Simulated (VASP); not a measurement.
# Geometry relaxation, with input and output: Al₂InN₃ (part 1 of 4)

System: Al₂InN₃ (P6/mmm, 6 atoms in the cell).
Method: Kohn-Sham DFT of a periodic cell, PBE, VASP PAW PBE potentials, recommended, no spin polarisation (VASP 6.6.1).

The structure was built on a prototype by a generator; it need not be a known phase.

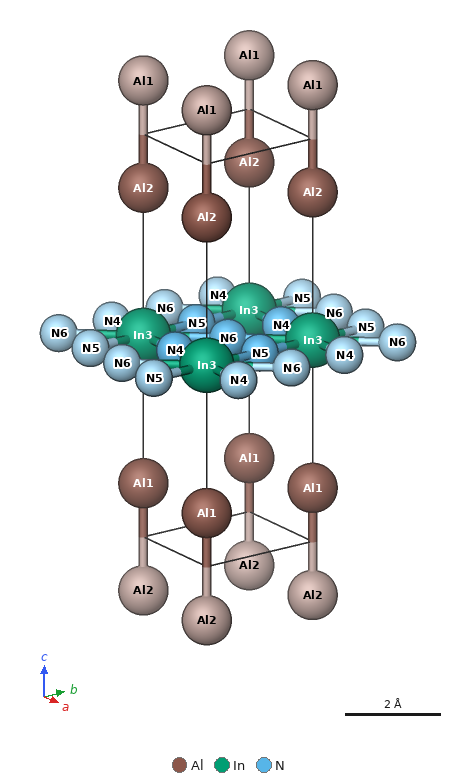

**Figure 1.** The structure as given in the input (ball-and-stick view of the cell of the calculation, seen slightly off an axis; neighbours outside the cell are drawn fainter; atoms are numbered from 1 in the order of the input).

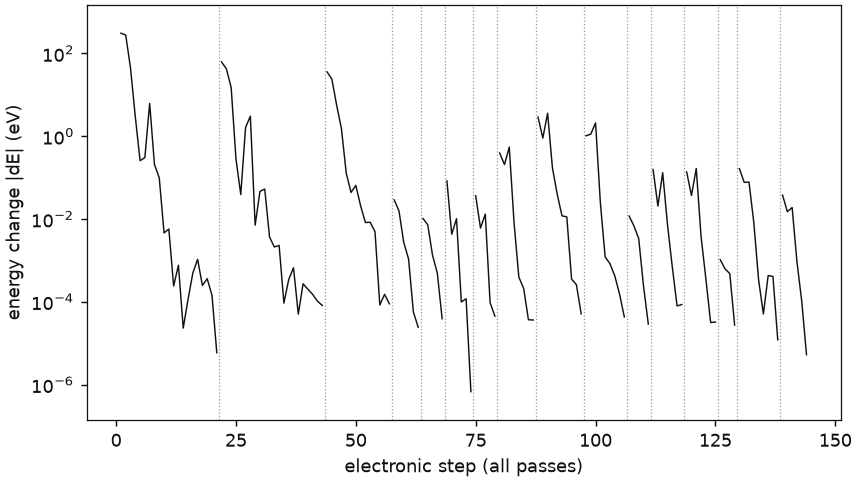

**Figure 2.** Convergence of the self-consistent field: energy change |dE| against the electronic step. Each stretch between dotted lines is the SCF of one geometry step of a relaxation. The 16 ionic steps take 4 to 22 electronic steps each. The density is held fixed in the first few steps, and dE rises again when its update begins.

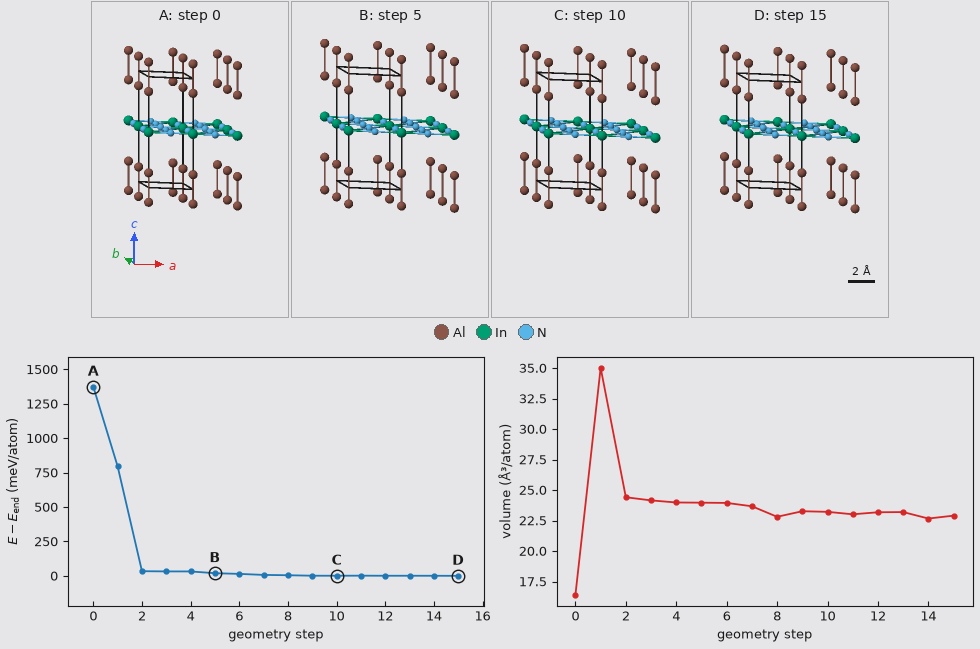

**Figure 3.** Frames of the relaxation (ball-and-stick view of the cell of the calculation, repeated 2 × 2 × 1, with bonded neighbours outside it, seen slightly off an axis) above the curves, on which the letters mark them (steps are counted from 0).

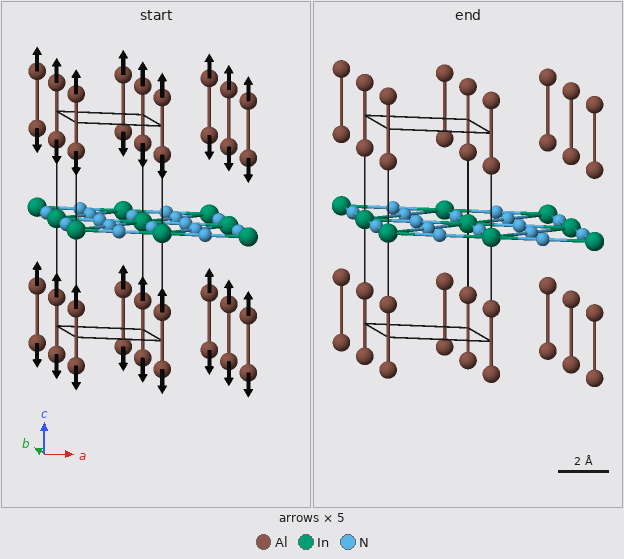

**Figure 4.** Before (left) and after (right) the relaxation, at one scale (ball-and-stick view of the cell of the calculation, repeated 2 × 2 × 1, with bonded neighbours outside it, seen slightly off an axis). The black arrows give the displacements (without the part carried along by the change of the cell), magnified 5 times. The energy falls by 1374 meV per atom in 15 geometry steps. Largest force component: 1.9 eV/Å at the start, 0.071 eV/Å at the end. The largest moves relative to the cell, 0.20 Å, are those of Al1 and Al2. N and In stay in place. The volume changes by +39.5 %, with a = b 3.620 → 4.340 Å (+19.9 %), c 8.680 → 8.422 Å (−3.0 %). Distances before and after: In3–N4 1.810 → 2.170 Å, Al1–Al2 2.309 → 2.643 Å. The space group stays P6/mmm (No. 191). (Atoms are counted from 1 in the order of the input.)

The input that produced these results follows, with the program's output.

INCAR
```
PREC     = Normal         # precision mode
ENCUT    = 520            # plane-wave cutoff, eV
EDIFF    = 1E-4           # SCF threshold, eV
ISMEAR   = 0              # smearing method
SIGMA    = 0.15           # smearing width, eV
LREAL    = F              # projectors in reciprocal space
LASPH    = T              # aspherical terms in the spheres
NELM     = 60             # most SCF steps
ALGO     = Fast           # electronic algorithm
ISIF     = 3              # what is computed and relaxed
LWAVE    = F              # write WAVECAR
LCHARG   = F              # write CHGCAR
GGA      = PE             # functional
IBRION   = 2              # ionic algorithm
NSW      = 24             # ionic steps
EDIFFG   = -0.08          # ionic threshold
```

KPOINTS
```
Automatic mesh
0
Gamma
  5 5 2
```

POSCAR
```
Al2InN3
1.0
    3.6197250700      0.0000000000      0.0000000000
   -1.8098625300      3.1347738600      0.0000000000
    0.0000000000      0.0000000000      8.6797849900
Al In N
2 1 3
Direct
    0.0000000000      0.0000000000      0.1330161200
    0.0000000000      0.0000000000      0.8669838800
    0.0000000000      0.0000000000      0.5000000000
    0.5000000000      0.0000000000      0.5000000000
    0.0000000000      0.5000000000      0.5000000000
    0.5000000000      0.5000000000      0.5000000000
```

Run as:
```bash
cat potpaw_PBE.64/Al/POTCAR potpaw_PBE.64/In_d/POTCAR potpaw_PBE.64/N/POTCAR > POTCAR
mpirun -np 1 vasp_std > vasp.out
```

OSZICAR
```
N       E                     dE             d eps       ncg     rms          rms(c)
DAV:   1     0.307361301718E+03    0.30736E+03   -0.15735E+04   420   0.167E+03
DAV:   2     0.295975895098E+02   -0.27776E+03   -0.26406E+03   479   0.398E+02
DAV:   3    -0.152802568582E+02   -0.44878E+02   -0.42943E+02   600   0.152E+02
DAV:   4    -0.182578995718E+02   -0.29776E+01   -0.28676E+01   546   0.368E+01
DAV:   5    -0.185134453519E+02   -0.25555E+00   -0.24623E+00   592   0.888E+00    0.286E+01
RMM:   6    -0.188173797232E+02   -0.30393E+00   -0.26372E+01   505   0.259E+01    0.195E+01
RMM:   7    -0.126175388280E+02    0.61998E+01   -0.49802E+00   450   0.173E+01    0.112E+01
RMM:   8    -0.124111218118E+02    0.20642E+00   -0.16966E+00   496   0.899E+00    0.252E+00
RMM:   9    -0.123122796769E+02    0.98842E-01   -0.49790E-01   527   0.560E+00    0.119E+00
RMM:  10    -0.123168848977E+02   -0.46052E-02   -0.14668E-01   559   0.214E+00    0.126E+00
RMM:  11    -0.123226085983E+02   -0.57237E-02   -0.56517E-02   610   0.951E-01    0.188E+00
RMM:  12    -0.123223676154E+02    0.24098E-03   -0.27678E-02   468   0.672E-01    0.148E+00
RMM:  13    -0.123216039401E+02    0.76368E-03   -0.13393E-02   514   0.474E-01    0.132E+00
RMM:  14    -0.123215808222E+02    0.23118E-04   -0.38696E-03   471   0.242E-01    0.134E+00
RMM:  15    -0.123216944747E+02   -0.11365E-03   -0.22843E-03   304   0.140E-01    0.139E+00
RMM:  16    -0.123212016987E+02    0.49278E-03   -0.56164E-04   301   0.108E-01    0.115E+00
RMM:  17    -0.123201387582E+02    0.10629E-02   -0.69022E-04   393   0.135E-01    0.638E-01
RMM:  18    -0.123198912893E+02    0.24747E-03   -0.20702E-04   280   0.847E-02    0.530E-01
RMM:  19    -0.123195305824E+02    0.36071E-03   -0.52834E-04   359   0.123E-01    0.362E-01
RMM:  20    -0.123193876615E+02    0.14292E-03   -0.82333E-04   375   0.131E-01    0.128E-01
RMM:  21    -0.123193935293E+02   -0.58678E-05   -0.12762E-04   261   0.826E-02
   1 F= -.12319394E+02 E0= -.12313426E+02  d E =-.123194E+02
       N       E                     dE             d eps       ncg     rms          rms(c)
DAV:   1    -0.746270897288E+02   -0.62308E+02   -0.38999E+03   435   0.128E+03    0.536E+01
RMM:   2    -0.324681791153E+02    0.42159E+02   -0.36269E+02   458   0.164E+02    0.274E+01
RMM:   3    -0.174697681615E+02    0.14998E+02   -0.17609E+02   427   0.141E+02    0.230E+01
RMM:   4    -0.171871212424E+02    0.28265E+00   -0.21043E+01   507   0.478E+01    0.232E+01
RMM:   5    -0.172260879904E+02   -0.38967E-01   -0.49670E+00   588   0.182E+01    0.216E+01
RMM:   6    -0.188389890160E+02   -0.16129E+01   -0.22093E+00   479   0.115E+01    0.316E+01
RMM:   7    -0.157953154650E+02    0.30437E+01   -0.49750E+00   524   0.134E+01    0.719E+00
RMM:   8    -0.157882360234E+02    0.70794E-02   -0.50569E-01   536   0.548E+00    0.481E+00
RMM:   9    -0.158345622497E+02   -0.46326E-01   -0.22989E-01   557   0.260E+00    0.702E+00
RMM:  10    -0.157817404457E+02    0.52822E-01   -0.18847E-01   466   0.345E+00    0.133E+00
RMM:  11    -0.157854179845E+02   -0.36775E-02   -0.11465E-01   536   0.159E+00    0.885E-01
RMM:  12    -0.157875221301E+02   -0.21041E-02   -0.30695E-02   591   0.810E-01    0.641E-01
RMM:  13    -0.157898151126E+02   -0.22930E-02   -0.18580E-02   540   0.367E-01    0.673E-01
RMM:  14    -0.157899078564E+02   -0.92744E-04   -0.12396E-02   513   0.476E-01    0.413E-01
RMM:  15    -0.157902529106E+02   -0.34505E-03   -0.98365E-03   500   0.314E-01    0.260E-01
RMM:  16    -0.157909152824E+02   -0.66237E-03   -0.55476E-03   326   0.170E-01    0.195E-01
RMM:  17    -0.157909655423E+02   -0.50260E-04   -0.48708E-03   504   0.273E-01    0.127E-01
RMM:  18    -0.157912374279E+02   -0.27189E-03   -0.32920E-03   336   0.120E-01    0.593E-02
RMM:  19    -0.157914381045E+02   -0.20068E-03   -0.20275E-03   287   0.938E-02    0.561E-02
RMM:  20    -0.157915883392E+02   -0.15023E-03   -0.15773E-03   283   0.964E-02    0.453E-02
RMM:  21    -0.157916917884E+02   -0.10345E-03   -0.10969E-03   284   0.796E-02    0.366E-02
RMM:  22    -0.157917732733E+02   -0.81485E-04   -0.84015E-04   232   0.709E-02
   2 F= -.15791773E+02 E0= -.15714441E+02  d E =-.347238E+01
       N       E                     dE             d eps       ncg     rms          rms(c)
DAV:   1    -0.514952676249E+02   -0.35704E+02   -0.66165E+02   529   0.314E+02    0.527E+01
RMM:   2    -0.276278305431E+02    0.23867E+02   -0.14773E+02   500   0.166E+02    0.149E+01
RMM:   3    -0.220411713887E+02    0.55867E+01   -0.23400E+01   441   0.523E+01    0.118E+01
RMM:   4    -0.205326890229E+02    0.15085E+01   -0.86705E+00   450   0.216E+01    0.849E+00
RMM:   5    -0.204053835573E+02    0.12731E+00   -0.15958E+00   542   0.115E+01    0.877E+00
RMM:   6    -0.204492101515E+02   -0.43827E-01   -0.44420E-01   527   0.706E+00    0.358E+00
RMM:   7    -0.203843658631E+02    0.64844E-01   -0.46341E-01   510   0.449E+00    0.550E+00
RMM:   8    -0.203637054731E+02    0.20660E-01   -0.14924E-01   568   0.319E+00    0.226E+00
RMM:   9    -0.203719189575E+02   -0.82135E-02   -0.36027E-02   587   0.133E+00    0.224E+00
RMM:  10    -0.203636023235E+02    0.83166E-02   -0.15430E-02   530   0.912E-01    0.104E+00
RMM:  11    -0.203586779554E+02    0.49244E-02   -0.32732E-02   577   0.131E+00    0.142E+00
RMM:  12    -0.203585942891E+02    0.83666E-04   -0.42290E-03   487   0.374E-01    0.114E+00
RMM:  13    -0.203584428805E+02    0.15141E-03   -0.19530E-03   428   0.225E-01    0.936E-01
RMM:  14    -0.203583537051E+02    0.89175E-04   -0.54004E-04   304   0.124E-01
   3 F= -.20358354E+02 E0= -.20307409E+02  d E =-.803896E+01
       N       E                     dE             d eps       ncg     rms          rms(c)
DAV:   1    -0.203874184574E+02   -0.28976E-01   -0.64038E-01   574   0.160E+01    0.995E-01
RMM:   2    -0.203717769368E+02    0.15642E-01   -0.50972E-02   468   0.290E+00    0.362E-01
RMM:   3    -0.203690860946E+02    0.26908E-02   -0.86815E-03   452   0.977E-01    0.253E-01
RMM:   4    -0.203680055796E+02    0.10805E-02   -0.41359E-03   518   0.601E-01    0.186E-01
RMM:   5    -0.203680623188E+02   -0.56739E-04   -0.12404E-03   412   0.281E-01    0.185E-01
RMM:   6    -0.203680380154E+02    0.24303E-04   -0.35352E-04   314   0.197E-01
   4 F= -.20368038E+02 E0= -.20317851E+02  d E =-.804864E+01
       N       E                     dE             d eps       ncg     rms          rms(c)
DAV:   1    -0.203783463304E+02   -0.10284E-01   -0.28145E-01   559   0.109E+01    0.791E-01
RMM:   2    -0.203711022861E+02    0.72440E-02   -0.22966E-02   459   0.195E+00    0.302E-01
RMM:   3    -0.203697745641E+02    0.13277E-02   -0.41518E-03   450   0.693E-01    0.161E-01
RMM:   4    -0.203692860238E+02    0.48854E-03   -0.22449E-03   492   0.428E-01    0.959E-02
RMM:   5    -0.203693248875E+02   -0.38864E-04   -0.59701E-04   343   0.216E-01
   5 F= -.20369325E+02 E0= -.20319615E+02  d E =-.804993E+01
       N       E                     dE             d eps       ncg     rms          rms(c)
DAV:   1    -0.204523530775E+02   -0.83067E-01   -0.62321E-01   476   0.391E+00    0.465E-01
RMM:   2    -0.204566288117E+02   -0.42757E-02   -0.47438E-02   460   0.109E+00    0.575E-01
RMM:   3    -0.204464669787E+02    0.10162E-01   -0.76307E-03   452   0.657E-01    0.162E-01
RMM:   4    -0.204465658799E+02   -0.98901E-04   -0.47550E-03   476   0.457E-01    0.108E-01
RMM:   5    -0.204464477258E+02    0.11815E-03   -0.67387E-04   391   0.213E-01    0.601E-02
RMM:   6    -0.204464484001E+02   -0.67429E-06   -0.27844E-04   293   0.117E-01
   6 F= -.20446448E+02 E0= -.20396148E+02  d E =-.771235E-01
       N       E                     dE             d eps       ncg     rms          rms(c)
DAV:   1    -0.204826249266E+02   -0.36177E-01   -0.79944E-01   492   0.450E+00    0.513E-01
RMM:   2    -0.204886711972E+02   -0.60463E-02   -0.62833E-02   464   0.119E+00    0.715E-01
RMM:   3    -0.204755627212E+02    0.13108E-01   -0.10980E-02   463   0.760E-01    0.136E-01
RMM:   4    -0.204756584019E+02   -0.95681E-04   -0.51693E-03   486   0.477E-01    0.626E-02
RMM:   5    -0.204757032646E+02   -0.44863E-04   -0.90823E-04   399   0.213E-01
   7 F= -.20475703E+02 E0= -.20427011E+02  d E =-.106378E+00
       N       E                     dE             d eps       ncg     rms          rms(c)
DAV:   1    -0.208683138812E+02   -0.39266E+00   -0.66805E+00   446   0.207E+01    0.353E+00
RMM:   2    -0.210742853053E+02   -0.20597E+00   -0.13836E+00   480   0.682E+00    0.457E+00
RMM:   3    -0.205291197289E+02    0.54517E+00   -0.24663E-01   448   0.391E+00    0.818E-01
RMM:   4    -0.205210101063E+02    0.81096E-02   -0.80812E-02   495   0.231E+00    0.441E-01
RMM:   5    -0.205206177807E+02    0.39233E-03   -0.14980E-02   554   0.972E-01    0.309E-01
RMM:   6    -0.205204055327E+02    0.21225E-03   -0.43261E-03   519   0.442E-01    0.139E-01
RMM:   7    -0.205204423569E+02   -0.36824E-04   -0.14860E-03   479   0.246E-01    0.731E-02
RMM:   8    -0.205204785578E+02   -0.36201E-04   -0.54104E-04   322   0.139E-01
   8 F= -.20520479E+02 E0= -.20471623E+02  d E =-.447753E-01
       N       E                     dE             d eps       ncg     rms          rms(c)
DAV:   1    -0.234255100000E+02   -0.29051E+01   -0.61796E+01   446   0.629E+01    0.105E+01
RMM:   2    -0.243248748331E+02   -0.89936E+00   -0.12198E+01   488   0.208E+01    0.918E+00
RMM:   3    -0.207462428057E+02    0.35786E+01   -0.15583E+00   448   0.114E+01    0.345E+00
RMM:   4    -0.205730145575E+02    0.17323E+00   -0.95819E-01   475   0.587E+00    0.142E+00
RMM:   5    -0.205333215696E+02    0.39693E-01   -0.16642E-01   506   0.288E+00    0.958E-01
RMM:   6    -0.205452283857E+02   -0.11907E-01   -0.50941E-02   538   0.163E+00    0.925E-01
RMM:   7    -0.205339962331E+02    0.11232E-01   -0.22071E-02   524   0.933E-01    0.251E-01
RMM:   8    -0.205343490868E+02   -0.35285E-03   -0.71909E-03   556   0.522E-01    0.176E-01
RMM:   9    -0.205346076624E+02   -0.25858E-03   -0.24569E-03   481   0.280E-01    0.430E-02
RMM:  10    -0.205346588097E+02   -0.51147E-04   -0.83835E-04   333   0.159E-01
   9 F= -.20534659E+02 E0= -.20486837E+02  d E =-.589555E-01
       N       E                     dE             d eps       ncg     rms          rms(c)
DAV:   1    -0.215546473472E+02   -0.10200E+01   -0.15464E+01   472   0.375E+01    0.585E+00
RMM:   2    -0.226747312174E+02   -0.11201E+01   -0.53498E+00   482   0.110E+01    0.921E+00
RMM:   3    -0.205789758918E+02    0.20958E+01   -0.10487E+00   449   0.693E+00    0.143E+00
RMM:   4    -0.205541917951E+02    0.24784E-01   -0.31599E-01   488   0.420E+00    0.698E-01
RMM:   5    -0.205554090348E+02   -0.12172E-02   -0.59640E-02   538   0.178E+00    0.384E-01
RMM:   6    -0.205545781039E+02    0.83093E-03   -0.17884E-02   524   0.859E-01    0.211E-01
RMM:   7    -0.205550039161E+02   -0.42581E-03   -0.48379E-03   552   0.531E-01    0.124E-01
RMM:   8    -0.205551579978E+02   -0.15408E-03   -0.19432E-03   466   0.267E-01    0.606E-02
RMM:   9    -0.205552008446E+02   -0.42847E-04   -0.49014E-04   295   0.153E-01
  10 F= -.20555201E+02 E0= -.20506482E+02  d E =-.794976E-01
       N       E                     dE             d eps       ncg     rms          rms(c)
DAV:   1    -0.205669096649E+02   -0.11752E-01   -0.19389E-01   487   0.406E+00    0.625E-01
RMM:   2    -0.205600859239E+02    0.68237E-02   -0.28168E-02   453   0.110E+00    0.325E-01
RMM:   3    -0.205567295550E+02    0.33564E-02   -0.30453E-03   454   0.492E-01    0.108E-01
RMM:   4    -0.205564894633E+02    0.24009E-03   -0.77061E-04   399   0.239E-01    0.607E-02
RMM:   5    -0.205564605363E+02    0.28927E-04   -0.40165E-04   302   0.126E-01
  11 F= -.20556461E+02 E0= -.20507866E+02  d E =-.807573E-01
```

Cost: the PBE cell relaxation behind this (6 atoms in its input) took 2 min on one MPI rank of Intel Xeon Platinum 8488C (Sapphire Rapids). The host was shared with other jobs, which can slow a run.
